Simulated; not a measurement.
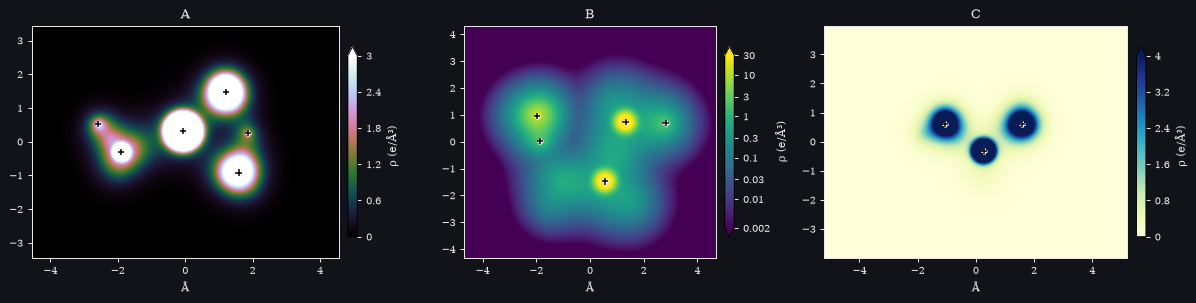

The total electron density of 3 systems, each on a plane through atoms (crosses mark nuclei in the plane).

Level of theory: RKS PBE0-D4/def2-TZVPP.

System 1: CH$_{6}$GaNO, the plane of atoms N2, Ga1 and H4. A transition-state structure; geometry: PBE0-D4/def2-TZVP.

```yaml
atoms:
  - { symbol: Ga, position_ang: [-0.2708, -0.5151, -0.2962] }
  - { symbol: N, position_ang: [-0.2740, 1.4641, -0.8498] }
  - { symbol: O, position_ang: [-1.1820, -0.5912, -1.7542] }
  - { symbol: H, position_ang: [-0.8737, 0.7512, -1.6265] }
  - { symbol: C, position_ang: [0.5929, -1.2016, 1.2948] }
  - { symbol: H, position_ang: [-0.8338, 2.1546, -0.3648] }
  - { symbol: H, position_ang: [0.5523, 1.9192, -1.2177] }
  - { symbol: H, position_ang: [0.4461, -2.2779, 1.3812] }
  - { symbol: H, position_ang: [0.1802, -0.7131, 2.1791] }
  - { symbol: H, position_ang: [1.6628, -0.9901, 1.2542] }
```

System 2: H$_{7}$NSi$_{2}$···H$_{2}$···H$_{2}$O, the plane of atoms Si1, Si5 and H10. The product side of a reaction path; geometry: PBE0-D4/def2-TZVP.

```yaml
atoms:
  - { symbol: Si, position_ang: [-0.4819, -1.2595, -0.6277] }
  - { symbol: H, position_ang: [0.1979, 0.0657, 3.2851] }
  - { symbol: H, position_ang: [-1.1562, -2.1743, -1.5992] }
  - { symbol: H, position_ang: [-0.4511, -1.9637, 0.6821] }
  - { symbol: Si, position_ang: [-1.6821, 0.7537, -0.5115] }
  - { symbol: H, position_ang: [1.5449, 0.6428, 0.0342] }
  - { symbol: N, position_ang: [1.1903, -0.9390, -1.0388] }
  - { symbol: H, position_ang: [0.2495, 0.4190, 2.6285] }
  - { symbol: O, position_ang: [1.3896, 1.5369, 0.3898] }
  - { symbol: H, position_ang: [-3.1018, 0.4414, -0.8453] }
  - { symbol: H, position_ang: [-1.6390, 1.3641, 0.8383] }
  - { symbol: H, position_ang: [-1.1684, 1.7081, -1.5292] }
  - { symbol: H, position_ang: [1.3492, -0.4843, -1.9283] }
  - { symbol: H, position_ang: [1.8264, -1.7202, -0.9547] }
  - { symbol: H, position_ang: [1.9329, 1.6095, 1.1766] }
```

System 3: FH$_{3}$O$_{3}$Si···H$_{2}$, the plane of atoms O3, Si1 and O5. The product side of a reaction path; geometry: PBE0-D4/def2-TZVP.

```xyz
10

Si    0.2511   -0.3324    0.7713
H    -0.7015    1.5943   -1.9694
O     0.4609   -1.8103    1.3997
O    -1.2403   -0.0298    0.1880
O     1.2912   -0.1045   -0.4482
H    -0.2401    1.9661   -2.4265
F     0.5151    0.6488    1.9868
H     0.5684   -2.5387    0.7874
H    -1.9617    0.0500    0.8134
H     1.0570    0.5567   -1.1024
```

Q: Which map belongs to which system?

A: Panel A is system 1, CH$_{6}$GaNO: the plane holds Ga, N, O, H and C. Ga–O (1.72 Å): ρ is about 1.1 e/Å³ halfway. Panel B is system 2, H$_{7}$NSi$_{2}$···H$_{2}$···H$_{2}$O: the plane holds Si, H and O. Si–Si (2.35 Å): the density is about 0.64 e/Å³ at the midpoint. Panel C is system 3, FH$_{3}$O$_{3}$Si···H$_{2}$: the plane holds Si and O. Si–O (1.62 Å): ρ at the midpoint is about 1.3 e/Å³.

Timing: 3 timed runs behind this (PBE0-D4/def2-TZVPP; inputs of 10 to 15 atoms) took 1.9 to 2.7 s of wall time each, on 4 to 8 threads of Arm Neoverse V1 or Arm Neoverse V2. Launch command of the longest: `dft run in.yaml --threads 4 --pin off --events-out ev --progress --plain --max-ram 9574MiB`. The hosts were shared, and the program was a development build.
